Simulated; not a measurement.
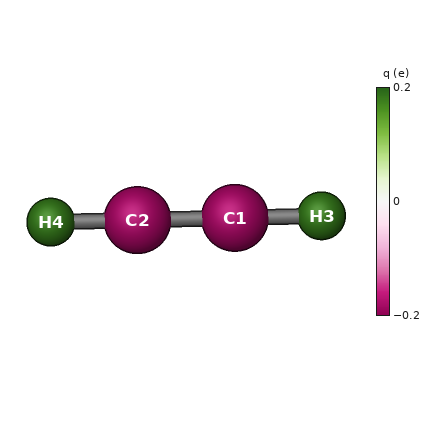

Atoms are coloured by their Mulliken charges. The geometry was computed by an optimisation with PBE0-D4/def2-TZVP. No frequency run is at hand to confirm it as a minimum. Properties computed with RKS PBE0-D4/def2-TZVP.

Give the Mulliken charges atom by atom.

| atom | value (e) |
| --- | --- |
| C1 | −0.19 |
| C2 | −0.19 |
| H3 | 0.19 |
| H4 | 0.19 |

Mulliken values depend strongly on the basis set and can even reverse the polarity of a bond.

Run time: the PBE0-D4/def2-TZVP relaxation behind this (4 atoms in its input) needed 2.5 s (wall time) on 2 threads of Arm Neoverse V1. The host was shared, and the program was a development build.
